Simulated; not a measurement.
# TiMoSe3: what a guessed cell relaxes into

The task: take a trial cell of TiMoSe3 to zero force and stress.

Computed with an electronic-structure code (DFT PBE, scalar-relativistic, plane waves, PAW, unless a step's input says otherwise).

### 1 The starting structure

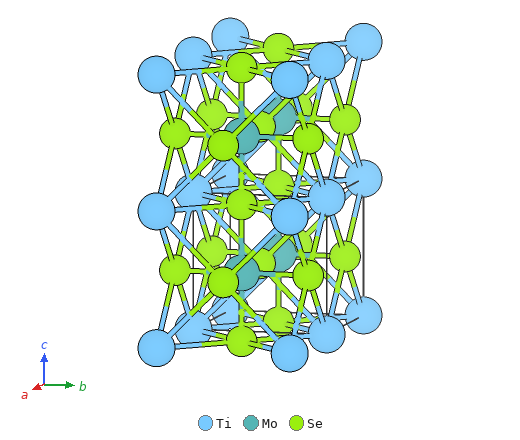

Start, viewed slightly off an axis; titanium blue, molybdenum teal, selenium green. 2×1×2 cells are drawn. Atoms on the faces are drawn again on the opposite ones.

As a file:

```cif
data_structure
_symmetry_space_group_name_H-M 'P 1'
_symmetry_Int_Tables_number 1
_cell_length_a 4.6322
_cell_length_b 4.6322
_cell_length_c 4.6322
_cell_angle_alpha 90.000
_cell_angle_beta 90.000
_cell_angle_gamma 90.000
_cell_volume 99.40
loop_
_atom_site_label
_atom_site_type_symbol
_atom_site_fract_x
_atom_site_fract_y
_atom_site_fract_z
_atom_site_occupancy
Ti1 Ti 0.00000 0.00000 0.00000 1
Mo1 Mo 0.50000 0.50000 0.50000 1
Se1 Se 0.50000 0.50000 0.00000 1
Se2 Se 0.00000 0.50000 0.50000 1
Se3 Se 0.50000 0.00000 0.50000 1
```

Recipe of the guess: species swapped into a database cell of LaCrO3 (Pm-3m, No. 221), with Ti on the La sites, Mo on the Cr sites and Se on the O sites. The dimensions are guesses.

### 2 The guess as it stands, on a coarse mesh

input.yaml reads:

```yaml
crystal:
  lattice:
    - [4.63221287, 0.0, 0.0]
    - [0.0, 4.63221287, 0.0]
    - [0.0, 0.0, 4.63221287]
  atoms:
    - { symbol: Ti, position: [0.0, 0.0, 0.0], spin: 1.0 }
    - { symbol: Mo, position: [0.5, 0.5, 0.5], spin: 1.0 }
    - { symbol: Se, position: [0.5, 0.5, 0.0] }
    - { symbol: Se, position: [0.0, 0.5, 0.5] }
    - { symbol: Se, position: [0.5, 0.0, 0.5] }
basis:
  ecutwfc: 420
kpoints:
  mp_grid: { grid: [4, 4, 4] }
hamiltonian:
  xc: pbe
scf:
  occupations: { method: gaussian, width: 0.1 }
  lower_state_search: "off"
output:
  forces: true
  stress: true
  eigenvalues: true
  populations: true
magnetization:
  spin_polarized: true
```

Run with:

```
> dft run input.yaml --threads 1 --pin off --max-ram 2560MiB --backend cpu --events-out ev --progress --plain --runs-dir out
```

The log of the run, cut to the lines that bear on the results:

```text
[...]
SCF converged after 26 iterations
Magnetization: 2.9878 μB (38.4939 up, 35.5061 down)
Absolute magnetization: 3.2973 μB (∫|ρ↑−ρ↓|, with the PAW one-centre terms)
Spin contamination: 0.1202 ħ² per cell (⟨S²⟩ above its minimum at these occupations)
Per-site moments (μB) at R_I (Å): [(1.8956397648719554, 1.3511310170640976), (0.6144410015185435, 0.9553939044375), (-0.03496640901696971, 0.9553939044375), (-0.03496640901696984, 0.9553939044375), (-0.03496640901696942, 0.9553939044375)]
Free energy (F): -23860.077510 eV
[...]
E sigma→0 (E₀):  -23860.059941 eV
Entropy (-TS):   -0.035138 eV (-7.028 meV/atom)
Fermi energy:    12.947461 eV
[...]
--- Forces (eV/Å), atoms counted from 1 ---
  atom   1  Ti    -0.00000000     0.00000000    -0.00000000
  atom   2  Mo     0.00000000    -0.00000000    -0.00000000
  atom   3  Se    -0.00000000     0.00000000     0.00000000
  atom   4  Se     0.00000000     0.00000000     0.00000000
  atom   5  Se    -0.00000000     0.00000000     0.00000000
[...]
--- Stress (GPa, compression-positive) ---
       21.648051       0.000000       0.000000
       -0.000000      21.648051       0.000000
        0.000000       0.000000      21.648051
  P = ⅓ Tr σ = 21.6481 GPa (216.481 kbar)
--- Band table (eV; the first three rows and the last of 20) ---
[...]
--- Löwdin populations: 5 sites ---
  site symbol       q [e]    m [muB]
     0     Ti     11.2910     2.2570
     1     Mo     13.9769     0.8569
     2     Se     16.1590    -0.0600
     3     Se     16.1590    -0.0600
     4     Se     16.1590    -0.0600
  spilling = 0.003448 (of n_electrons = 74.000000)
```

Wall time 5.5 s (1 thread of AMD EPYC 9R45 (Zen 5), shared host); peak memory 0.45 GiB.

Site by site:

```
atom  moment in the atom's sphere (μB)  Löwdin electrons
 Ti1                              1.90             11.29
 Mo2                              0.61             13.98
 Se3                             -0.03             16.16
 Se4                             -0.03             16.16
 Se5                             -0.03             16.16
```

The Löwdin counts miss 0.26 of the 74 electrons, which the atomic orbitals do not span, so they are no charges.

The probe gives pressure 21.6 GPa, largest force 0.00 eV/Å, gap on this mesh none (metal). A guess like this is first relaxed loosely on the coarse mesh.

### 3 A loose first relaxation

Edit input.yaml of step 2 so:

```diff
@@ -27 +27,6 @@
   spin_polarized: true
+relax:
+  adjacent_minimum: "off"
+  f_tol: 0.04
+  max_steps: 70
+  cell: { stress_tol: 0.4 }
```

Run with:

```
> dft run input.yaml --threads 1 --pin off --max-ram 2560MiB --backend cpu --events-out ev --progress --plain --runs-dir out
```

The log of the run:

```text
Warning: RAYON_NUM_THREADS=1 ignored (pool sized by the plan → 1); use --threads N
Engine: dft, x86_64-unknown-linux-gnu
Pseudopotentials: kind: paw
Pseudopotential: Ti, paw, valence charge 12, recommended cutoff 420 eV (normal), Ti.paw
Pseudopotential: Mo, paw, valence charge 14, recommended cutoff 420 eV (normal), Mo.paw
Pseudopotential: Se, paw, valence charge 16, recommended cutoff 420 eV (normal), Se.paw
Functional definition: PBE
  parameter kappa = 0.804
  parameter beta = 0.06672455060314922
  exchange = pbe_x(kappa = kappa, mu = beta*pi^2/3)
  correlation = pbe_c(beta = beta)
Crystal: 5 atoms, lattice volume = 99.395 Å³
Basis set: ecut = 420 eV, 1935 PW (Γ), exchange–correlation on 64×64×64 points (8 copies of the dense FFT grid, shifted against one another)
Bands: 46, of which v1, the nominal top of the filled ones, is band 37 counted from 1 (36 counted from 0)
Symmetry: 48 space group operations
Space group: Pm-3m (ITA 221), of the structure as read, at distance tolerance 4.6e-5 Å
Magnetic group: BNS 221.92 (UNI 1594), of the structure as read, at distance tolerance 4.6e-5 Å
k-points: 10 of 64
Non-local potential: Ti, projectors of the file, l = 0: 3, l = 1: 2, l = 2: 3, l = 3: 1
Non-local potential: Mo, projectors of the file, l = 0: 3, l = 1: 2, l = 2: 2, l = 3: 1
Non-local potential: Se, projectors of the file, l = 0: 2, l = 1: 2, l = 2: 3, l = 3: 1
PAW form: soft (Blöchl's): semilocal exchange-correlation on the pseudo side does not see the compensation charge
PAW one-centre angular grid: Ti, 590 points (default); XC on 64 Gauss nodes
PAW one-centre angular grid: Mo, 590 points (default); XC on 64 Gauss nodes
PAW one-centre angular grid: Se, 590 points (default); XC on 64 Gauss nodes
Initial density: superposition of atomic densities (chi_scale 0.1, normalization cell, long waves kept (reshape's long-wave potential 0.00 eV rms))
Starting moments: Σ|m| = 2 μB on 2 of 5 sites
Initial wavefunctions: pseudopotential atomic-orbital guess
Functional: x = pbe(κ = 0.804, μ = 0.2195149727645171), c = pbe(β = 0.06672455060314922)
SCF iter   1: F=—  HF=-23865.713377 eV  |F-HF|=—  |Δ(HF+E_count)|=         —  Δρ=1.45e-1 (↑1.45e-1 ↓7.23e-2)  dr2=9.86e1  dr2_m=1.35e0  M=2.233 μB ∫|m|=2.836 μB  β_m=0.30  ethr=3.10e-3  ⟨swp⟩=6.3  Hψ=3752  notcnv=0
preconditioner: auto → Kerker (q_TF=auto, 2.597 Å⁻¹)  [metal: Δε(μ)=0.031 eV  Ē_g=7.264 eV  σ=0.100 eV  W_gap=0.17  n_scr=26 (ndim 8)  ℏωp=19.7 eV  f_vac=0.000  D(μ)=7.52/eV (n_scr^D=80)]
spin=Collinear: Kerker preconditioning applied to the charge; magnetization (m = ρ↑ − ρ↓) channel mixes plain (no charge-response kernel on spin).
SCF iter   2: F=—  HF=-23862.778977 eV  |F-HF|=—  |Δ(HF+E_count)|=    2.93e0  Δρ=9.19e-2 (↑9.19e-2 ↓3.66e-2)  dr2=2.68e1  dr2_m=1.08e0  M=0.543 μB ∫|m|=0.706 μB  β_m=0.30  ethr=3.10e-3  ⟨swp⟩=4.0  Hψ=2171  notcnv=0  defer=29
SCF iter   3: F=—  HF=-23860.282856 eV  |F-HF|=—  |Δ(HF+E_count)|=    2.50e0  Δρ=4.15e-2 (↑4.15e-2 ↓2.16e-2)  dr2=5.71e0  dr2_m=1.82e-1  M=1.056 μB ∫|m|=1.200 μB  β_m=0.30  ethr=3.10e-3  ⟨swp⟩=3.1  Hψ=1988  notcnv=0  defer=33
SCF iter   4: F=—  HF=-23878.686967 eV  |F-HF|=—  |Δ(HF+E_count)|=    1.84e1  Δρ=2.43e-1 (↑2.21e-1 ↓2.43e-1)  dr2=3.86e2  dr2_m=2.19e-1  M=0.410 μB ∫|m|=0.562 μB  β_m=0.30  ethr=3.10e-3  ⟨swp⟩=3.6  Hψ=2366  notcnv=0  defer=35
SCF iter   5: F=—  HF=-23860.265266 eV  |F-HF|=—  |Δ(HF+E_count)|=    1.84e1  Δρ=3.75e-2 (↑3.75e-2 ↓2.66e-2)  dr2=7.73e0  dr2_m=6.31e-2  M=0.674 μB ∫|m|=0.817 μB  β_m=0.30  ethr=3.10e-3  ⟨swp⟩=4.0  Hψ=2184  notcnv=0  defer=40
SCF iter   6: F=—  HF=-23859.955270 eV  |F-HF|=—  |Δ(HF+E_count)|=   3.10e-1  Δρ=3.53e-2 (↑3.53e-2 ↓1.16e-2)  dr2=2.73e0  dr2_m=3.82e-1  M=1.755 μB ∫|m|=1.939 μB  β_m=0.30  ethr=3.10e-3  ⟨swp⟩=2.6  Hψ=1254  notcnv=0  defer=31
SCF iter   7: F=—  HF=-23859.920696 eV  |F-HF|=—  |Δ(HF+E_count)|=   3.46e-2  Δρ=1.30e-2 (↑4.09e-3 ↓1.30e-2)  dr2=1.78e-1  dr2_m=5.79e-2  M=1.474 μB ∫|m|=1.696 μB  β_m=0.30  ethr=3.10e-3  ⟨swp⟩=2.1  Hψ=1165  notcnv=0  defer=29
SCF iter   8: F=—  HF=-23859.966733 eV  |F-HF|=—  |Δ(HF+E_count)|=   4.60e-2  Δρ=2.67e-2 (↑2.67e-2 ↓1.02e-2)  dr2=9.59e-1  dr2_m=2.85e-1  M=2.011 μB ∫|m|=2.277 μB  β_m=0.30  ethr=2.41e-4  ⟨swp⟩=2.0  Hψ=1088  notcnv=0  defer=29
SCF iter   9: F=—  HF=-23860.012627 eV  |F-HF|=—  |Δ(HF+E_count)|=   4.59e-2  Δρ=2.68e-2 (↑2.68e-2 ↓9.04e-3)  dr2=1.06e0  dr2_m=2.64e-1  M=2.230 μB ∫|m|=2.529 μB  β_m=1.00  ethr=2.41e-4  ⟨swp⟩=1.2  Hψ=973  notcnv=0  defer=28
SCF iter  10: F=—  HF=-23860.023777 eV  |F-HF|=—  |Δ(HF+E_count)|=   1.11e-2  Δρ=9.99e-3 (↑9.99e-3 ↓2.05e-3)  dr2=1.80e-1  dr2_m=2.41e-2  M=2.140 μB ∫|m|=2.477 μB  β_m=0.30  ethr=2.41e-4  ⟨swp⟩=2.4  Hψ=1343  notcnv=0  defer=28
SCF iter  11: F=—  HF=-23860.035216 eV  |F-HF|=—  |Δ(HF+E_count)|=   1.14e-2  Δρ=2.56e-3 (↑2.56e-3 ↓1.54e-3)  dr2=1.28e-2  dr2_m=2.52e-3  M=2.277 μB ∫|m|=2.630 μB  β_m=1.00  ethr=2.41e-4  ⟨swp⟩=2.1  Hψ=1121  notcnv=0  defer=29
SCF iter  12: F=—  HF=-23860.052507 eV  |F-HF|=—  |Δ(HF+E_count)|=   1.73e-2  Δρ=2.87e-3 (↑2.87e-3 ↓2.44e-3)  dr2=4.05e-3  dr2_m=6.09e-3  M=2.464 μB ∫|m|=2.832 μB  β_m=1.00  ethr=1.73e-5  ⟨swp⟩=1.9  Hψ=1013  notcnv=0  defer=29
SCF iter  13: F=—  HF=-23860.058717 eV  |F-HF|=—  |Δ(HF+E_count)|=   6.21e-3  Δρ=1.49e-3 (↑1.49e-3 ↓1.05e-3)  dr2=2.17e-3  dr2_m=1.28e-3  M=2.548 μB ∫|m|=2.913 μB  β_m=1.00  ethr=5.47e-6  ⟨swp⟩=2.0  Hψ=1122  notcnv=0  defer=29
SCF iter  14: F=—  HF=-23860.065346 eV  |F-HF|=—  |Δ(HF+E_count)|=   6.63e-3  Δρ=2.40e-3 (↑2.40e-3 ↓1.49e-3)  dr2=6.67e-3  dr2_m=2.92e-3  M=2.680 μB ∫|m|=3.038 μB  β_m=1.00  ethr=2.93e-6  ⟨swp⟩=2.0  Hψ=1060  notcnv=0  defer=29
SCF iter  15: F=—  HF=-23860.068522 eV  |F-HF|=—  |Δ(HF+E_count)|=   3.18e-3  Δρ=1.50e-3 (↑1.50e-3 ↓1.36e-3)  dr2=6.75e-3  dr2_m=1.15e-3  M=2.767 μB ∫|m|=3.117 μB  β_m=0.30  ethr=2.93e-6  ⟨swp⟩=2.0  Hψ=1062  notcnv=0  defer=29
Mixer restart at iter 15: flushing history
spin-set hold released at iteration 15 (site moments' squared step at or under half its running peak, from the soft ceiling on): the magnetisation degrees of freedom join the quasi-Newton model from the next iteration; the mixer history was flushed
SCF iter  16: F=—  HF=-23860.071559 eV  |F-HF|=—  |Δ(HF+E_count)|=   3.04e-3  Δρ=2.04e-3 (↑2.04e-3 ↓7.14e-4)  dr2=5.37e-3  dr2_m=1.47e-3  M=2.742 μB ∫|m|=3.080 μB  β_m=0.33  ethr=2.93e-6  ⟨swp⟩=2.0  Hψ=1045  notcnv=0  defer=29
SCF iter  17: F=—  HF=-23860.073495 eV  |F-HF|=—  |Δ(HF+E_count)|=   1.94e-3  Δρ=2.44e-3 (↑2.44e-3 ↓1.47e-3)  dr2=1.45e-2  dr2_m=2.18e-3  M=2.827 μB ∫|m|=3.172 μB  β_m=0.05  ethr=2.93e-6  ⟨swp⟩=2.0  Hψ=1190  notcnv=0  defer=29  recentre
SCF iter  18: F=—  HF=-23860.072609 eV  |F-HF|=—  |Δ(HF+E_count)|=   8.86e-4  Δρ=1.06e-3 (↑1.06e-3 ↓9.77e-4)  dr2=9.72e-5  dr2_m=8.88e-4  M=2.784 μB ∫|m|=3.122 μB  β_m=0.09  ethr=2.93e-6  ⟨swp⟩=1.6  Hψ=943  notcnv=0  defer=29
SCF iter  19: F=—  HF=-23860.074339 eV  |F-HF|=—  |Δ(HF+E_count)|=   1.73e-3  Δρ=1.12e-3 (↑1.12e-3 ↓9.21e-4)  dr2=1.21e-4  dr2_m=8.94e-4  M=2.813 μB ∫|m|=3.146 μB  β_m=0.59  ethr=1.31e-7  ⟨swp⟩=2.1  Hψ=1633  notcnv=0  defer=29
SCF iter  20: F=—  HF=-23860.077415 eV  |F-HF|=—  |Δ(HF+E_count)|=   3.08e-3  Δρ=1.06e-3 (↑1.06e-3 ↓2.60e-4)  dr2=2.41e-3  dr2_m=2.69e-4  M=2.941 μB ∫|m|=3.253 μB  β_m=0.79  ethr=1.31e-7  ⟨swp⟩=3.1  Hψ=1991  notcnv=0  defer=29
SCF iter  21: F=—  HF=-23860.077680 eV  |F-HF|=—  |Δ(HF+E_count)|=   2.65e-4  Δρ=3.72e-4 (↑3.72e-4 ↓1.54e-4)  dr2=4.03e-4  dr2_m=3.24e-5  M=2.987 μB ∫|m|=3.300 μB  β_m=0.90  ethr=1.31e-7  ⟨swp⟩=2.2  Hψ=1685  notcnv=0  defer=29
SCF iter  22: F=—  HF=-23860.077674 eV  |F-HF|=—  |Δ(HF+E_count)|=   6.13e-6  Δρ=1.36e-4 (↑1.36e-4 ↓5.89e-5)  dr2=3.55e-5  dr2_m=5.48e-6  M=2.989 μB ∫|m|=3.306 μB  β_m=0.95  ethr=1.31e-7  ⟨swp⟩=1.9  Hψ=1032  notcnv=0  defer=29
SCF iter  23: F=—  HF=-23860.077510 eV  |F-HF|=—  |Δ(HF+E_count)|=   1.64e-4  Δρ=8.06e-5 (↑8.06e-5 ↓2.12e-5)  dr2=1.30e-5  dr2_m=1.59e-6  M=2.987 μB ∫|m|=3.306 μB  β_m=0.97  ethr=4.80e-8  ⟨swp⟩=2.2  Hψ=1069  notcnv=0  defer=29
SCF iter  24: F=—  HF=-23860.077510 eV  |F-HF|=—  |Δ(HF+E_count)|=   2.19e-7  Δρ=3.27e-5 (↑3.27e-5 ↓9.10e-6)  dr2=2.00e-6  dr2_m=2.43e-7  M=2.987 μB ∫|m|=3.306 μB  β_m=0.88  ethr=1.75e-8  ⟨swp⟩=1.4  Hψ=1007  notcnv=0  defer=29
iter 25 did not close the SCF: its close was put off for a magnetic moment that had not settled (scf_convergence_deferred on its scf_iter line)
SCF iter  25: F=-23860.077510 eV  HF=-23860.077510 eV  |F-HF|=4.64e-8  |Δ(HF+E_count)|=   4.02e-8  Δρ=6.23e-6 (↑6.23e-6 ↓1.89e-6)  dr2=6.87e-8  dr2_m=1.04e-8  M=2.988 μB ∫|m|=3.306 μB  β_m=0.94  ethr=1.35e-10  ⟨swp⟩=7.7  Hψ=3977  notcnv=0
SCF iter  26: F=-23860.077510 eV  HF=-23860.077510 eV  |F-HF|=8.15e-10  |Δ(HF+E_count)|=   1.15e-8  Δρ=1.43e-6 (↑1.43e-6 ↓8.29e-7)  dr2=2.20e-9  dr2_m=7.67e-10  M=2.988 μB ∫|m|=3.306 μB  ethr=9.29e-11  ⟨swp⟩=2.0  Hψ=2581  notcnv=0
SCF 1 converged in 26 iterations: F = -23860.077510 eV  dr2 = 2.20e-9
relax step   1: F+E_penalty+E_count = -23860.07750991 eV  Δ(F+E_penalty+E_count) = +0.000e0 eV  max|allowed force component| = 1.783e-29 eV/Å  Δτ_max = 0.0000 Å  P = +21.648 GPa  Ω = 99.395 Å³  (26 SCF iters, dr2 threshold 1.00e-7 eV, accepted)
[... 23 lines left out ...]
relax step   2: F+E_penalty+E_count = -23861.22335821 eV  Δ(F+E_penalty+E_count) = -1.146e0 eV  max|allowed force component| = 7.547e-30 eV/Å  Δτ_max = 0.0000 Å  P = +4.124 GPa  Ω = 114.857 Å³  energy of the carried Pulay correction = -2.062e-3 eV  (13 SCF iters, dr2 threshold 5.00e-7 eV, accepted)
[... 17 lines left out ...]
relax step   3: F+E_penalty+E_count = -23861.28971923 eV  Δ(F+E_penalty+E_count) = -6.636e-2 eV  max|allowed force component| = 7.376e-29 eV/Å  Δτ_max = 0.0000 Å  P = +0.896 GPa  Ω = 119.215 Å³  energy of the carried Pulay correction = -2.591e-3 eV  (10 SCF iters, dr2 threshold 5.00e-7 eV, accepted)
[... 15 lines left out ...]
relax step   4: F+E_penalty+E_count = -23861.29328408 eV  Δ(F+E_penalty+E_count) = -3.565e-3 eV  max|allowed force component| = 6.101e-30 eV/Å  Δτ_max = 0.0000 Å  P = -0.110 GPa  Ω = 120.764 Å³  energy of the carried Pulay correction = -2.774e-3 eV  (9 SCF iters, dr2 threshold 5.00e-7 eV, accepted)
[... 18 lines left out ...]
relax step   5: F+E_penalty+E_count = -23861.29740308 eV  Δ(F+E_penalty+E_count) = -4.119e-3 eV  max|allowed force component| = 6.863e-30 eV/Å  Δτ_max = 0.0000 Å  P = -0.050 GPa  Ω = 120.764 Å³  stress off target by 5.02e-2 GPa  SCF on the basis re-selected at this cell (its energy is not comparable with the rows above)  (12 SCF iters)
basis re-selected at this cell: Δ(F+E_penalty+E_count) = -4.119e-3 eV, ΔP = +0.059 GPa vs the last step (what re-selecting the basis moved, of the pressure what is left beyond the Pulay correction that the steps carried, after the strain that the cell walked since its last selection, with what the two solves' SCF thresholds leave and, on support functions, any second-order correction that the steps lacked; it is no measure of the basis error at this ecutwfc). The dense FFT grid was sized anew with the basis: this SCF ran on 36×36×36 points, the steps before it on 32×32×32, so part of this shift can come from that change (see relax.cell in the input reference). This SCF's stress stands 5.02e-2 GPa from its target on what of the cell is left free (relax.cell.stress_tol is 4.00e-1 GPa) and its largest allowed force component is 6.86e-30 eV/Å (relax.f_tol is 4.00e-2 eV/Å): within both
SCF converged after 12 iterations
Magnetization: 3.6298 μB (38.8149 up, 35.1851 down)
Absolute magnetization: 4.2400 μB (∫|ρ↑−ρ↓|, with the PAW one-centre terms)
Spin contamination: 0.1862 ħ² per cell (⟨S²⟩ above its minimum at these occupations)
Per-site moments (μB) at R_I (Å): [(2.0860130779576402, 1.4417428833456132), (1.1556127344623086, 1.0194661695411287), (-0.07812405737122537, 1.0194661695411287), (-0.07812405737122552, 1.0194661695411287), (-0.07812405737122553, 1.0194661695411287)]
Free energy (F): -23861.297403 eV
Harris-Foulkes:  -23861.297403 eV  (|F-HF|=3.20e-10)
Internal energy: -23861.269744 eV  (E = F + TS)
E sigma→0 (E₀):  -23861.283573 eV
Entropy (-TS):   -0.027659 eV (-5.532 meV/atom)
Fermi energy:    9.768551 eV
--- Per-component energies (eV) ---
  E_band       = -1509.578564
  E_kinetic    = 1066.228427
  E_local      = -9921.216121  (includes V_loc(G=0)·N_el)
  E_nonlocal   = -1628.436730
  E_hartree    = 4638.275433
  E_xc         = -590.060774
  E_vxc        = -640.782991  (∫ρ·V_xc dr)
  E_paw        = -9985.806735  (= ΣΔE_a)
  E_vpaw       = 338.078841  (= ΣTr[D̂ρ^β])
  E_aug_tail   = -0.001612  (compensation charges beyond the density's cutoff)
  E_ewald      = -7440.251631
  E_smearing   = -0.027659  (= −TS)
  E_closure    = 0.000000  (closes the sum)
  Σ components = -23861.297403   (vs F -23861.297403, Δ=0.00e0)
--- Forces (eV/Å), atoms counted from 1 ---
  atom   1  Ti    -0.00000000     0.00000000     0.00000000
  atom   2  Mo    -0.00000000    -0.00000000     0.00000000
  atom   3  Se     0.00000000    -0.00000000     0.00000000
  atom   4  Se     0.00000000     0.00000000    -0.00000000
  atom   5  Se    -0.00000000    -0.00000000    -0.00000000
  max |Σ_I F_I| component: 7.76e-30 eV/Å
--- Stress (GPa, compression-positive) ---
       -0.050156      -0.000000       0.000000
       -0.000000      -0.050156       0.000000
        0.000000       0.000000      -0.050156
  P = ⅓ Tr σ = -0.0502 GPa (-0.502 kbar)
--- Band table (eV; the first three rows and the last of 20) ---
  k-point 0 ↑: bands = ["-52.2816", "-48.4820", "-38.0891", "-38.0891", "-38.0874", "-38.0710", "-38.0710", "-38.0710", "-38.0678", "-38.0678", "-38.0678", "-38.0671", "-38.0671", "-38.0671", "-38.0670", "-38.0670", "-38.0657", "-26.4732", "-26.4732", "-26.4732", "-24.7649", "-24.7649", "-24.7649", "-4.4917", "-3.0748", "-3.0748", "5.2964", "5.2964", "5.2964", "7.6195", "7.6195", "7.6195", "8.1771", "8.1771", "8.1771", "8.9560", "8.9560", "8.9560", "9.2319", "9.2319", "9.4670", "9.6483", "9.6483", "9.6483", "9.9871", "9.9871"]
[... 3 lines left out ...]
--- Relaxed structure (4 steps of the walk, 4 accepted, 1 SCFs on fresh bases) ---
  F+E_penalty+E_count = -23861.29740308 eV   max|allowed force component| = 6.863e-30 eV/Å   (the final SCF, on the basis selected at the relaxed cell)
  cell:  # Å, volume = 120.7637 Å³
    - [4.942866276563048, 8.425943506694157e-34, 8.345696425678021e-34]
    - [5.858036914177843e-34, 4.942866276563048, 0.0]
    - [5.7777898331617076e-34, 0.0, 4.942866276563048]
  atoms:
    - { symbol: Ti, position: [-7.449192385004495e-35, -5.413657256496948e-37, 8.315377546050373e-36] }
    - { symbol: Mo, position: [0.5, 0.5, 0.5] }
    - { symbol: Se, position: [0.5, 0.5, -3.8112147086036426e-36] }
    - { symbol: Se, position: [6.929481288368696e-36, 0.5, 0.5] }
    - { symbol: Se, position: [0.5, -5.413657256576048e-37, 0.5] }
--- Löwdin populations: 5 sites ---
  site symbol       q [e]    m [muB]
     0     Ti     11.1639     2.4255
     1     Mo     13.7097     1.5110
     2     Se     16.3041    -0.1205
     3     Se     16.3041    -0.1205
     4     Se     16.3041    -0.1205
  spilling = 0.002894 (of n_electrons = 74.000000)
```

It took 19 s on 1 thread of AMD EPYC 9R45 (Zen 5), shared host; peak memory 0.52 GiB.

Relaxation path:

```
step  energy from step 1 (eV/cell)  largest force component (eV/Å)  pressure (GPa)  volume (Å³)
   1                        0.0000                          0.0000           21.65        99.40
   2                       -1.1458                          0.0000            4.12       114.86
   3                       -1.2122                          0.0000            0.90       119.22
   4                       -1.2158                          0.0000           -0.11       120.76
   5                       -1.2199                          0.0000           -0.05       120.76
```

Step 1 is the start. Step 5 repeats the geometry before it on a plane-wave basis chosen anew for that cell, so its energy need not be comparable with the rows above.

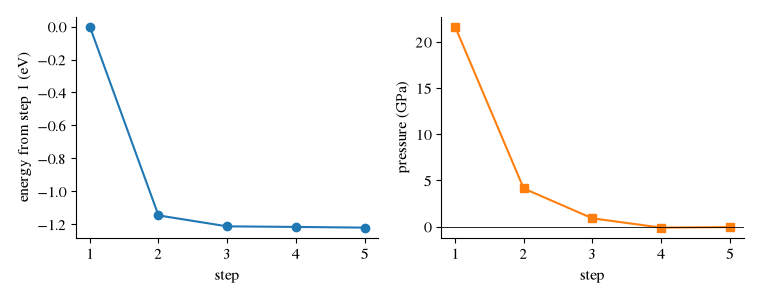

Energy and pressure along the relaxation.

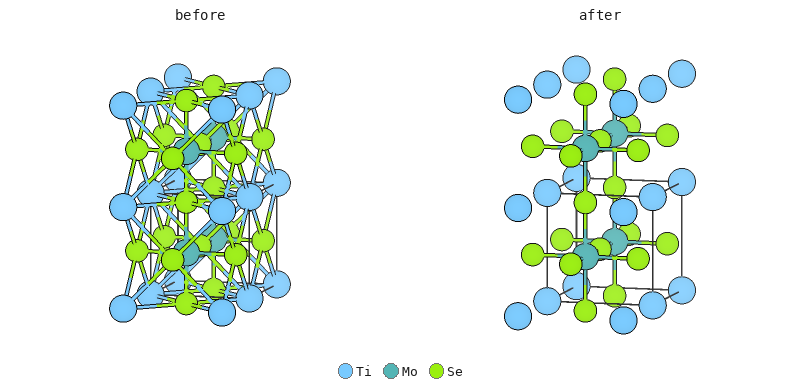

The structure before (left) and after (right) the relaxation, drawn at the same scale.

|  | before | after | change |
| --- | --- | --- | --- |
| a (Å) | 4.632 | 4.943 | +6.7 % |
| b (Å) | 4.632 | 4.943 | +6.7 % |
| c (Å) | 4.632 | 4.943 | +6.7 % |
| volume (Å³/atom) | 19.88 | 24.15 | +21.5 % |
| shortest distance (Å) | 2.316 | 2.471 | +6.7 % |
| space group (0.01 Å) | Pm-3m | Pm-3m | same |

The run keeps the 48 symmetry operations of the start, so it could not have lowered the symmetry.

Site by site:

```
atom  moment in the atom's sphere (μB)  Löwdin electrons
 Ti1                              2.09             11.16
 Mo2                              1.16             13.71
 Se3                             -0.08             16.30
 Se4                             -0.08             16.30
 Se5                             -0.08             16.30
```

The Löwdin counts miss 0.21 of the 74 electrons, which the atomic orbitals do not span, so they are no charges.

[end of part 1 of 2]
